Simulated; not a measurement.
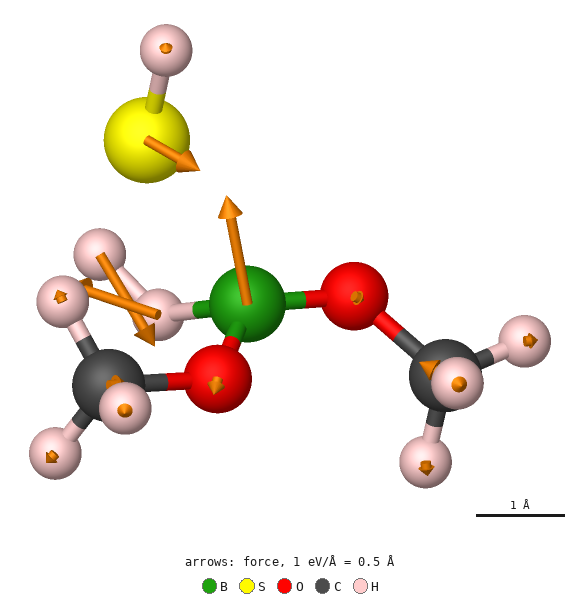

Starting geometry of C$_{2}$H$_{9}$BO$_{2}$S with the computed forces as orange arrows. Style: ball-and-stick. Shown at a tilt.

The reaction that was planned forms B1–H8, S2–H7 and breaks B1–S2, H7–H8 (atoms numbered from 1 in input order).

These are results of RKS PBE0-D4/def2-SVP, not measurements. Settings: held fixed: the distance between atoms 1 (B) and 8 (H), the distance between atoms 2 (S) and 7 (H), the distance between atoms 1 (B) and 2 (S), the distance between atoms 7 (H) and 8 (H), counting from 1; force threshold 0.04 eV/Å; at most 150 steps.

> What follows when this structure is relaxed?

It isn't relaxed: the largest force vector, on B atoms, is 2.63 eV/Å. The final displacements have little in common with the starting forces (cosine between the two patterns 0.03). Over 14 accepted moves (15 points after the start) the energy falls by 20.8 kcal/mol. The largest force component left free by the constraints goes from 0.55 to 0.031 eV/Å. The line search rejected the trial step at point 12 of the run, counted from 0. The forces were under the threshold at step 13 (counted from 0), but the run went on from there. The atom that moves furthest after the best rigid fit is an H atom (1.43 Å). Largest moves by element: H 1.43 Å, O 0.47 Å, S 0.40 Å, C 0.25 Å, B 0.20 Å. Near-neighbour distances that change, for instance: B–H 2.197 → 1.512 Å, B–O 1.337 → 1.356 Å, C–H 1.093 → 1.108 Å, C–O 1.409 → 1.395 Å. Among the angles between lasting bonds that change: B–O–C 122.9° → 119.5°, B–O–C 126.6° → 123.8°, O–C–H 109.3° → 111.8°. Among other motions, groups turn about C–O by about 45°, B–O by about 35°. The run took of the order of 110 core-seconds on a shared host.

Hardware: 2 threads of AMD EPYC 7R13. The machine was shared, and the program was a development build.
